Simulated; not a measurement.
# Molecular dynamics, with input and output: CH9B2ClSi2 (part 1 of 2)

System: CH9B2ClSi2.
Method: UKS PBE0-D4/6-31G.

It belongs to a series of runs on one base structure; here: dynamics from the last frame of an earlier run.

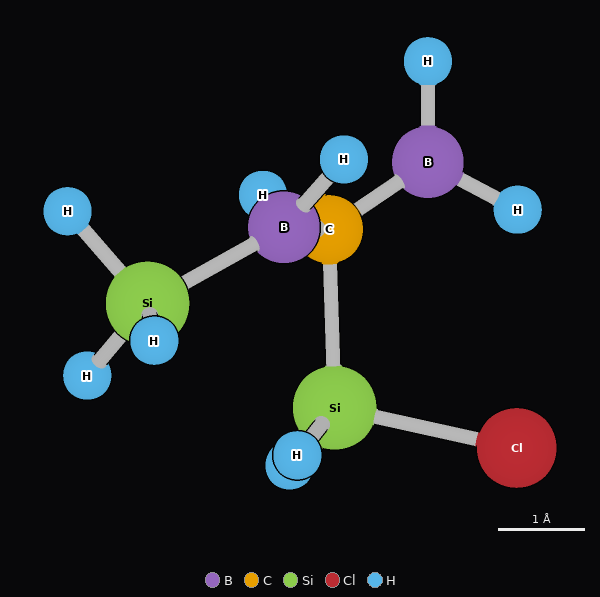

The input geometry (ball-and-stick view, seen at a tilt). Bond lengths as drawn: B–C 1.49 to 1.60 Å, B–H 1.19 to 1.34 Å, B–Si 1.99 Å, Cl–Si 2.22 Å, C–H 1.12 Å, C–Si 2.11 Å and H–Si 1.44 to 1.57 Å.

## Input
```yaml
crystal:
  periodic: [false, false, false]
  atoms:
    - { symbol: B, position_ang: [-1.064506, -1.678311, 1.763334] }
    - { symbol: C, position_ang: [-0.757051, -0.805293, 0.592024] }
    - { symbol: B, position_ang: [0.559065, -0.923035, -0.313819] }
    - { symbol: Si, position_ang: [1.038474, 0.08243, -1.968249] }
    - { symbol: Si, position_ang: [-0.656295, 1.276831, 0.919606] }
    - { symbol: Cl, position_ang: [0.248989, 1.427652, 2.935767] }
    - { symbol: H, position_ang: [-1.283238, -2.840998, 1.661855] }
    - { symbol: H, position_ang: [-0.862353, -1.251068, 2.868967] }
    - { symbol: H, position_ang: [-1.676307, -1.025474, -0.009331] }
    - { symbol: H, position_ang: [1.396114, -1.889634, 0.074963] }
    - { symbol: H, position_ang: [2.563086, 0.339266, -2.241724] }
    - { symbol: H, position_ang: [0.06365, 1.114146, -2.315057] }
    - { symbol: H, position_ang: [0.722941, -0.869885, -2.995624] }
    - { symbol: H, position_ang: [0.550562, 1.744169, 0.216882] }
    - { symbol: H, position_ang: [-1.917531, 2.153052, 0.810779] }
magnetization:
  spin_polarized: true
basis:
  gaussian: { orbitals: "6-31G" }
hamiltonian:
  xc: pbe0
  dispersion: d4
md:
  timestep: 0.5
  n_steps: 100
  ensemble: nve
  temperature: 700.0
  initial_velocities: maxwell_boltzmann
  seed: 740822
```

Launched with:
```bash
dft run input.yaml --threads 2 --pin off --max-ram 3072MiB --backend cpu --events-out ev --progress --plain --runs-dir out
```

## Output
```
Engine: dft, aarch64-unknown-linux-gnu
Functional definition: PBE0
  parameter a = 0.25
  parameter kappa = 0.804
  parameter beta = 0.06672455060314922
  exchange = (1 - a)*pbe_x(kappa = kappa, mu = beta*pi^2/3) + a*exact_x
  correlation = pbe_c(beta = beta)
1155 factors; integrals over basis functions are off by at most 2.2e-4 eV
mean field evaluation 1: about -30790.6277 eV, gradient 2.6e1 eV
mean field evaluation 2: about -30787.9407 eV, gradient 3.2e1 eV
mean field evaluation 4: about -30794.2938 eV, gradient 1.1e0 eV
mean field evaluation 8: about -30794.2995 eV, gradient 7.0e-3 eV
mean field -30794.29951502 eV, -1131.6696340511 hartree, gradient 3.4e-5 eV, S^2 0.000000; 0 other end points of the search recorded, 0 dependent functions left out
the calculation of the forces begins
reference -30794.29954881 eV, -1131.6696352927 hartree; 35, 35 occupied and 49, 49 virtual orbitals, 1155 factors
md step     0: t =     0.00 fs  T =   700.0 K  F+E_penalty+E_count = -30794.66257050 eV  E_kin = 1.176266 eV  conserved = -30793.48630451 eV  (26 SCF iters)
these checks for a lower state are left out or cut short: starts, cluster_reference, orbital_swaps, neighbouring_geometries, increment
1155 factors; integrals over basis functions are off by at most 2.2e-4 eV
mean field evaluation 16: about -30794.3188 eV, gradient 4.6e-3 eV
mean field -30794.31634817 eV, -1131.6702526580 hartree, gradient 1.2e-5 eV, S^2 0.000000; 0 other end points of the search recorded, 0 dependent functions left out
the calculation of the forces begins
reference -30794.31638191 eV, -1131.6702538979 hartree; 35, 35 occupied and 49, 49 virtual orbitals, 1155 factors
md step     1: t =     0.50 fs  T =   710.0 K  F+E_penalty+E_count = -30794.67926810 eV  E_kin = 1.193020 eV  conserved = -30793.48624843 eV  (28 SCF iters, 3 dispersion substeps)
[... from here on the SCF iterations and repeated set-up lines of each step are left out, up to the last step ...]
md step     2: t =     1.00 fs  T =   725.5 K  F+E_penalty+E_count = -30794.70541038 eV  E_kin = 1.219142 eV  conserved = -30793.48626801 eV  (29 SCF iters, 3 dispersion substeps)
md step     3: t =     1.50 fs  T =   746.5 K  F+E_penalty+E_count = -30794.74084164 eV  E_kin = 1.254456 eV  conserved = -30793.48638576 eV  (29 SCF iters, 3 dispersion substeps)
md step     4: t =     2.00 fs  T =   772.0 K  F+E_penalty+E_count = -30794.78385973 eV  E_kin = 1.297240 eV  conserved = -30793.48661958 eV  (29 SCF iters, 3 dispersion substeps)
md step     5: t =     2.50 fs  T =   799.8 K  F+E_penalty+E_count = -30794.83097912 eV  E_kin = 1.344013 eV  conserved = -30793.48696572 eV  (29 SCF iters, 3 dispersion substeps)
md step     6: t =     3.00 fs  T =   827.0 K  F+E_penalty+E_count = -30794.87705537 eV  E_kin = 1.389689 eV  conserved = -30793.48736646 eV  (29 SCF iters, 3 dispersion substeps)
md step     7: t =     3.50 fs  T =   850.1 K  F+E_penalty+E_count = -30794.91620070 eV  E_kin = 1.428502 eV  conserved = -30793.48769856 eV  (29 SCF iters, 3 dispersion substeps)
md step     8: t =     4.00 fs  T =   866.4 K  F+E_penalty+E_count = -30794.94365540 eV  E_kin = 1.455847 eV  conserved = -30793.48780805 eV  (29 SCF iters, 3 dispersion substeps)
md step     9: t =     4.50 fs  T =   875.0 K  F+E_penalty+E_count = -30794.95799626 eV  E_kin = 1.470379 eV  conserved = -30793.48761733 eV  (29 SCF iters, 3 dispersion substeps)
md step    10: t =     5.00 fs  T =   877.7 K  F+E_penalty+E_count = -30794.96216576 eV  E_kin = 1.474944 eV  conserved = -30793.48722200 eV  (28 SCF iters, 3 dispersion substeps)
md step    11: t =     5.50 fs  T =   877.9 K  F+E_penalty+E_count = -30794.96199842 eV  E_kin = 1.475128 eV  conserved = -30793.48687065 eV  (28 SCF iters, 3 dispersion substeps)
md step    12: t =     6.00 fs  T =   878.3 K  F+E_penalty+E_count = -30794.96259766 eV  E_kin = 1.475798 eV  conserved = -30793.48679982 eV  (28 SCF iters, 3 dispersion substeps)
md step    13: t =     6.50 fs  T =   879.5 K  F+E_penalty+E_count = -30794.96493716 eV  E_kin = 1.477889 eV  conserved = -30793.48704785 eV  (28 SCF iters, 3 dispersion substeps)
md step    14: t =     7.00 fs  T =   879.5 K  F+E_penalty+E_count = -30794.96530096 eV  E_kin = 1.477873 eV  conserved = -30793.48742808 eV  (28 SCF iters, 3 dispersion substeps)
md step    15: t =     7.50 fs  T =   875.0 K  F+E_penalty+E_count = -30794.95795598 eV  E_kin = 1.470274 eV  conserved = -30793.48768235 eV  (28 SCF iters, 3 dispersion substeps)
md step    16: t =     8.00 fs  T =   863.7 K  F+E_penalty+E_count = -30794.93894209 eV  E_kin = 1.451288 eV  conserved = -30793.48765415 eV  (29 SCF iters, 3 dispersion substeps)
md step    17: t =     8.50 fs  T =   845.7 K  F+E_penalty+E_count = -30794.90847764 eV  E_kin = 1.421128 eV  conserved = -30793.48734944 eV  (28 SCF iters, 3 dispersion substeps)
md step    18: t =     9.00 fs  T =   823.7 K  F+E_penalty+E_count = -30794.87099566 eV  E_kin = 1.384108 eV  conserved = -30793.48688809 eV  (28 SCF iters, 3 dispersion substeps)
md step    19: t =     9.50 fs  T =   801.6 K  F+E_penalty+E_count = -30794.83341680 eV  E_kin = 1.346994 eV  conserved = -30793.48642256 eV  (28 SCF iters, 3 dispersion substeps)
md step    20: t =    10.00 fs  T =   783.6 K  F+E_penalty+E_count = -30794.80283855 eV  E_kin = 1.316759 eV  conserved = -30793.48607924 eV  (28 SCF iters, 3 dispersion substeps)
md step    21: t =    10.50 fs  T =   772.8 K  F+E_penalty+E_count = -30794.78455565 eV  E_kin = 1.298623 eV  conserved = -30793.48593311 eV  (28 SCF iters, 3 dispersion substeps)
md step    22: t =    11.00 fs  T =   770.6 K  F+E_penalty+E_count = -30794.78085278 eV  E_kin = 1.294851 eV  conserved = -30793.48600215 eV  (28 SCF iters, 3 dispersion substeps)
md step    23: t =    11.50 fs  T =   776.3 K  F+E_penalty+E_count = -30794.79069894 eV  E_kin = 1.304453 eV  conserved = -30793.48624633 eV  (28 SCF iters, 3 dispersion substeps)
md step    24: t =    12.00 fs  T =   787.8 K  F+E_penalty+E_count = -30794.81032758 eV  E_kin = 1.323742 eV  conserved = -30793.48658543 eV  (28 SCF iters, 3 dispersion substeps)
md step    25: t =    12.50 fs  T =   801.9 K  F+E_penalty+E_count = -30794.83447586 eV  E_kin = 1.347555 eV  conserved = -30793.48692107 eV  (28 SCF iters, 3 dispersion substeps)
md step    26: t =    13.00 fs  T =   815.7 K  F+E_penalty+E_count = -30794.85788249 eV  E_kin = 1.370709 eV  conserved = -30793.48717312 eV  (28 SCF iters, 3 dispersion substeps)
md step    27: t =    13.50 fs  T =   826.7 K  F+E_penalty+E_count = -30794.87652145 eV  E_kin = 1.389218 eV  conserved = -30793.48730395 eV  (29 SCF iters, 3 dispersion substeps)
md step    28: t =    14.00 fs  T =   833.7 K  F+E_penalty+E_count = -30794.88819735 eV  E_kin = 1.400874 eV  conserved = -30793.48732370 eV  (28 SCF iters, 3 dispersion substeps)
md step    29: t =    14.50 fs  T =   836.2 K  F+E_penalty+E_count = -30794.89242703 eV  E_kin = 1.405153 eV  conserved = -30793.48727442 eV  (28 SCF iters, 3 dispersion substeps)
md step    30: t =    15.00 fs  T =   834.7 K  F+E_penalty+E_count = -30794.88983991 eV  E_kin = 1.402640 eV  conserved = -30793.48720011 eV  (28 SCF iters, 3 dispersion substeps)
md step    31: t =    15.50 fs  T =   829.8 K  F+E_penalty+E_count = -30794.88151722 eV  E_kin = 1.394395 eV  conserved = -30793.48712263 eV  (28 SCF iters, 3 dispersion substeps)
md step    32: t =    16.00 fs  T =   822.2 K  F+E_penalty+E_count = -30794.86865896 eV  E_kin = 1.381632 eV  conserved = -30793.48702663 eV  (28 SCF iters, 3 dispersion substeps)
md step    33: t =    16.50 fs  T =   812.9 K  F+E_penalty+E_count = -30794.85276940 eV  E_kin = 1.365898 eV  conserved = -30793.48687169 eV  (28 SCF iters, 3 dispersion substeps)
md step    34: t =    17.00 fs  T =   803.1 K  F+E_penalty+E_count = -30794.83618055 eV  E_kin = 1.349551 eV  conserved = -30793.48662987 eV  (28 SCF iters, 3 dispersion substeps)
md step    35: t =    17.50 fs  T =   795.1 K  F+E_penalty+E_count = -30794.82238576 eV  E_kin = 1.336057 eV  conserved = -30793.48632868 eV  (28 SCF iters, 3 dispersion substeps)
md step    36: t =    18.00 fs  T =   791.2 K  F+E_penalty+E_count = -30794.81558783 eV  E_kin = 1.329523 eV  conserved = -30793.48606510 eV  (28 SCF iters, 3 dispersion substeps)
md step    37: t =    18.50 fs  T =   793.4 K  F+E_penalty+E_count = -30794.81926912 eV  E_kin = 1.333297 eV  conserved = -30793.48597185 eV  (28 SCF iters, 3 dispersion substeps)
md step    38: t =    19.00 fs  T =   802.3 K  F+E_penalty+E_count = -30794.83433164 eV  E_kin = 1.348199 eV  conserved = -30793.48613235 eV  (27 SCF iters, 3 dispersion substeps)
md step    39: t =    19.50 fs  T =   816.2 K  F+E_penalty+E_count = -30794.85796428 eV  E_kin = 1.371450 eV  conserved = -30793.48651380 eV  (26 SCF iters, 3 dispersion substeps)
md step    40: t =    20.00 fs  T =   831.5 K  F+E_penalty+E_count = -30794.88415008 eV  E_kin = 1.397174 eV  conserved = -30793.48697636 eV  (26 SCF iters, 3 dispersion substeps)
md step    41: t =    20.50 fs  T =   844.1 K  F+E_penalty+E_count = -30794.90570370 eV  E_kin = 1.418352 eV  conserved = -30793.48735208 eV  (26 SCF iters, 3 dispersion substeps)
md step    42: t =    21.00 fs  T =   850.5 K  F+E_penalty+E_count = -30794.91672609 eV  E_kin = 1.429189 eV  conserved = -30793.48753735 eV  (26 SCF iters, 3 dispersion substeps)
md step    43: t =    21.50 fs  T =   849.0 K  F+E_penalty+E_count = -30794.91418757 eV  E_kin = 1.426663 eV  conserved = -30793.48752459 eV  (27 SCF iters, 3 dispersion substeps)
md step    44: t =    22.00 fs  T =   839.5 K  F+E_penalty+E_count = -30794.89812247 eV  E_kin = 1.410748 eV  conserved = -30793.48737409 eV  (27 SCF iters, 3 dispersion substeps)
md step    45: t =    22.50 fs  T =   823.4 K  F+E_penalty+E_count = -30794.87082795 eV  E_kin = 1.383674 eV  conserved = -30793.48715421 eV  (27 SCF iters, 3 dispersion substeps)
md step    46: t =    23.00 fs  T =   802.8 K  F+E_penalty+E_count = -30794.83587897 eV  E_kin = 1.348975 eV  conserved = -30793.48690368 eV  (26 SCF iters, 3 dispersion substeps)
md step    47: t =    23.50 fs  T =   780.1 K  F+E_penalty+E_count = -30794.79751072 eV  E_kin = 1.310879 eV  conserved = -30793.48663141 eV  (27 SCF iters, 3 dispersion substeps)
md step    48: t =    24.00 fs  T =   758.2 K  F+E_penalty+E_count = -30794.76040772 eV  E_kin = 1.274071 eV  conserved = -30793.48633709 eV  (28 SCF iters, 3 dispersion substeps)
md step    49: t =    24.50 fs  T =   740.0 K  F+E_penalty+E_count = -30794.72959886 eV  E_kin = 1.243560 eV  conserved = -30793.48603917 eV  (28 SCF iters, 3 dispersion substeps)
md step    50: t =    25.00 fs  T =   728.6 K  F+E_penalty+E_count = -30794.71008267 eV  E_kin = 1.224294 eV  conserved = -30793.48578901 eV  (27 SCF iters, 3 dispersion substeps)
md step    51: t =    25.50 fs  T =   726.2 K  F+E_penalty+E_count = -30794.70598896 eV  E_kin = 1.220326 eV  conserved = -30793.48566289 eV  (27 SCF iters, 3 dispersion substeps)
md step    52: t =    26.00 fs  T =   734.2 K  F+E_penalty+E_count = -30794.71939766 eV  E_kin = 1.233661 eV  conserved = -30793.48573657 eV  (26 SCF iters, 3 dispersion substeps)
md step    53: t =    26.50 fs  T =   751.7 K  F+E_penalty+E_count = -30794.74922537 eV  E_kin = 1.263181 eV  conserved = -30793.48604394 eV  (26 SCF iters, 3 dispersion substeps)
md step    54: t =    27.00 fs  T =   776.1 K  F+E_penalty+E_count = -30794.79074433 eV  E_kin = 1.304192 eV  conserved = -30793.48655267 eV  (26 SCF iters, 3 dispersion substeps)
md step    55: t =    27.50 fs  T =   802.8 K  F+E_penalty+E_count = -30794.83611768 eV  E_kin = 1.348953 eV  conserved = -30793.48716458 eV  (26 SCF iters, 3 dispersion substeps)
md step    56: t =    28.00 fs  T =   826.1 K  F+E_penalty+E_count = -30794.87593317 eV  E_kin = 1.388189 eV  conserved = -30793.48774372 eV  (26 SCF iters, 3 dispersion substeps)
md step    57: t =    28.50 fs  T =   841.0 K  F+E_penalty+E_count = -30794.90128587 eV  E_kin = 1.413122 eV  conserved = -30793.48816412 eV  (26 SCF iters, 3 dispersion substeps)
md step    58: t =    29.00 fs  T =   843.5 K  F+E_penalty+E_count = -30794.90573790 eV  E_kin = 1.417398 eV  conserved = -30793.48834038 eV  (27 SCF iters, 3 dispersion substeps)
md step    59: t =    29.50 fs  T =   832.2 K  F+E_penalty+E_count = -30794.88663505 eV  E_kin = 1.398390 eV  conserved = -30793.48824521 eV  (27 SCF iters, 3 dispersion substeps)
md step    60: t =    30.00 fs  T =   807.9 K  F+E_penalty+E_count = -30794.84553955 eV  E_kin = 1.357635 eV  conserved = -30793.48790448 eV  (26 SCF iters, 3 dispersion substeps)
md step    61: t =    30.50 fs  T =   773.9 K  F+E_penalty+E_count = -30794.78783438 eV  E_kin = 1.300450 eV  conserved = -30793.48738424 eV  (26 SCF iters, 3 dispersion substeps)
md step    62: t =    31.00 fs  T =   734.9 K  F+E_penalty+E_count = -30794.72167950 eV  E_kin = 1.234899 eV  conserved = -30793.48678063 eV  (26 SCF iters, 3 dispersion substeps)
md step    63: t =    31.50 fs  T =   696.4 K  F+E_penalty+E_count = -30794.65650632 eV  E_kin = 1.170300 eV  conserved = -30793.48620622 eV  (27 SCF iters, 3 dispersion substeps)
md step    64: t =    32.00 fs  T =   663.8 K  F+E_penalty+E_count = -30794.60128356 eV  E_kin = 1.115515 eV  conserved = -30793.48576816 eV  (27 SCF iters, 3 dispersion substeps)
md step    65: t =    32.50 fs  T =   641.1 K  F+E_penalty+E_count = -30794.56288936 eV  E_kin = 1.077350 eV  conserved = -30793.48553902 eV  (26 SCF iters, 3 dispersion substeps)
md step    66: t =    33.00 fs  T =   630.5 K  F+E_penalty+E_count = -30794.54498205 eV  E_kin = 1.059441 eV  conserved = -30793.48554068 eV  (26 SCF iters, 3 dispersion substeps)
md step    67: t =    33.50 fs  T =   631.9 K  F+E_penalty+E_count = -30794.54761268 eV  E_kin = 1.061865 eV  conserved = -30793.48574750 eV  (26 SCF iters, 3 dispersion substeps)
md step    68: t =    34.00 fs  T =   643.6 K  F+E_penalty+E_count = -30794.56755987 eV  E_kin = 1.081458 eV  conserved = -30793.48610151 eV  (26 SCF iters, 3 dispersion substeps)
md step    69: t =    34.50 fs  T =   662.1 K  F+E_penalty+E_count = -30794.59918520 eV  E_kin = 1.112657 eV  conserved = -30793.48652771 eV  (26 SCF iters, 3 dispersion substeps)
md step    70: t =    35.00 fs  T =   683.6 K  F+E_penalty+E_count = -30794.63558952 eV  E_kin = 1.148645 eV  conserved = -30793.48694497 eV  (27 SCF iters, 3 dispersion substeps)
md step    71: t =    35.50 fs  T =   703.8 K  F+E_penalty+E_count = -30794.66989432 eV  E_kin = 1.182616 eV  conserved = -30793.48727830 eV  (26 SCF iters, 3 dispersion substeps)
md step    72: t =    36.00 fs  T =   719.5 K  F+E_penalty+E_count = -30794.69645080 eV  E_kin = 1.208979 eV  conserved = -30793.48747168 eV  (26 SCF iters, 3 dispersion substeps)
md step    73: t =    36.50 fs  T =   728.6 K  F+E_penalty+E_count = -30794.71175301 eV  E_kin = 1.224250 eV  conserved = -30793.48750306 eV  (26 SCF iters, 3 dispersion substeps)
md step    74: t =    37.00 fs  T =   730.5 K  F+E_penalty+E_count = -30794.71486015 eV  E_kin = 1.227481 eV  conserved = -30793.48737963 eV  (26 SCF iters, 3 dispersion substeps)
md step    75: t =    37.50 fs  T =   726.1 K  F+E_penalty+E_count = -30794.70732153 eV  E_kin = 1.220187 eV  conserved = -30793.48713437 eV  (26 SCF iters, 3 dispersion substeps)
md step    76: t =    38.00 fs  T =   717.6 K  F+E_penalty+E_count = -30794.69271268 eV  E_kin = 1.205905 eV  conserved = -30793.48680763 eV  (27 SCF iters, 3 dispersion substeps)
md step    77: t =    38.50 fs  T =   707.9 K  F+E_penalty+E_count = -30794.67600373 eV  E_kin = 1.189560 eV  conserved = -30793.48644359 eV  (26 SCF iters, 3 dispersion substeps)
md step    78: t =    39.00 fs  T =   700.3 K  F+E_penalty+E_count = -30794.66287638 eV  E_kin = 1.176794 eV  conserved = -30793.48608253 eV  (27 SCF iters, 3 dispersion substeps)
md step    79: t =    39.50 fs  T =   698.2 K  F+E_penalty+E_count = -30794.65902571 eV  E_kin = 1.173252 eV  conserved = -30793.48577350 eV  (27 SCF iters, 3 dispersion substeps)
md step    80: t =    40.00 fs  T =   704.5 K  F+E_penalty+E_count = -30794.66934652 eV  E_kin = 1.183770 eV  conserved = -30793.48557616 eV  (27 SCF iters, 3 dispersion substeps)
md step    81: t =    40.50 fs  T =   720.9 K  F+E_penalty+E_count = -30794.69697803 eV  E_kin = 1.211426 eV  conserved = -30793.48555211 eV  (27 SCF iters, 3 dispersion substeps)
md step    82: t =    41.00 fs  T =   747.8 K  F+E_penalty+E_count = -30794.74235234 eV  E_kin = 1.256613 eV  conserved = -30793.48573956 eV  (28 SCF iters, 3 dispersion substeps)
md step    83: t =    41.50 fs  T =   783.4 K  F+E_penalty+E_count = -30794.80261868 eV  E_kin = 1.316492 eV  conserved = -30793.48612711 eV  (27 SCF iters, 3 dispersion substeps)
md step    84: t =    42.00 fs  T =   824.3 K  F+E_penalty+E_count = -30794.87184247 eV  E_kin = 1.385200 eV  conserved = -30793.48664227 eV  (27 SCF iters, 3 dispersion substeps)
md step    85: t =    42.50 fs  T =   865.8 K  F+E_penalty+E_count = -30794.94210286 eV  E_kin = 1.454923 eV  conserved = -30793.48717976 eV  (27 SCF iters, 3 dispersion substeps)
md step    86: t =    43.00 fs  T =   903.0 K  F+E_penalty+E_count = -30795.00509344 eV  E_kin = 1.517447 eV  conserved = -30793.48764644 eV  (27 SCF iters, 3 dispersion substeps)
md step    87: t =    43.50 fs  T =   931.7 K  F+E_penalty+E_count = -30795.05354712 eV  E_kin = 1.565547 eV  conserved = -30793.48799998 eV  (27 SCF iters, 3 dispersion substeps)
md step    88: t =    44.00 fs  T =   948.4 K  F+E_penalty+E_count = -30795.08198694 eV  E_kin = 1.593753 eV  conserved = -30793.48823422 eV  (26 SCF iters, 3 dispersion substeps)
md step    89: t =    44.50 fs  T =   951.3 K  F+E_penalty+E_count = -30795.08694877 eV  E_kin = 1.598609 eV  conserved = -30793.48833985 eV  (26 SCF iters, 3 dispersion substeps)
md step    90: t =    45.00 fs  T =   939.6 K  F+E_penalty+E_count = -30795.06722422 eV  E_kin = 1.578950 eV  conserved = -30793.48827463 eV  (26 SCF iters, 3 dispersion substeps)
md step    91: t =    45.50 fs  T =   914.4 K  F+E_penalty+E_count = -30795.02446398 eV  E_kin = 1.536474 eV  conserved = -30793.48798999 eV  (26 SCF iters, 3 dispersion substeps)
md step    92: t =    46.00 fs  T =   878.5 K  F+E_penalty+E_count = -30794.96377277 eV  E_kin = 1.476284 eV  conserved = -30793.48748860 eV  (26 SCF iters, 3 dispersion substeps)
md step    93: t =    46.50 fs  T =   837.1 K  F+E_penalty+E_count = -30794.89352045 eV  E_kin = 1.406662 eV  conserved = -30793.48685807 eV  (26 SCF iters, 3 dispersion substeps)
md step    94: t =    47.00 fs  T =   796.1 K  F+E_penalty+E_count = -30794.82391919 eV  E_kin = 1.337671 eV  conserved = -30793.48624832 eV  (26 SCF iters, 3 dispersion substeps)
md step    95: t =    47.50 fs  T =   761.1 K  F+E_penalty+E_count = -30794.76469660 eV  E_kin = 1.278883 eV  conserved = -30793.48581316 eV  (26 SCF iters, 3 dispersion substeps)
md step    96: t =    48.00 fs  T =   736.2 K  F+E_penalty+E_count = -30794.72277325 eV  E_kin = 1.237131 eV  conserved = -30793.48564232 eV  (27 SCF iters, 3 dispersion substeps)
md step    97: t =    48.50 fs  T =   723.2 K  F+E_penalty+E_count = -30794.70090091 eV  E_kin = 1.215170 eV  conserved = -30793.48573119 eV  (26 SCF iters, 3 dispersion substeps)
md step    98: t =    49.00 fs  T =   721.1 K  F+E_penalty+E_count = -30794.69769822 eV  E_kin = 1.211698 eV  conserved = -30793.48600052 eV  (27 SCF iters, 3 dispersion substeps)
```

The PBE0-D4/6-31G dynamics run behind this (15 atoms in its input) took 16 min on 2 threads of Arm Neoverse N1, with a peak memory of 0.33 GiB. The host was shared, so the time is rough. The program was a development build.
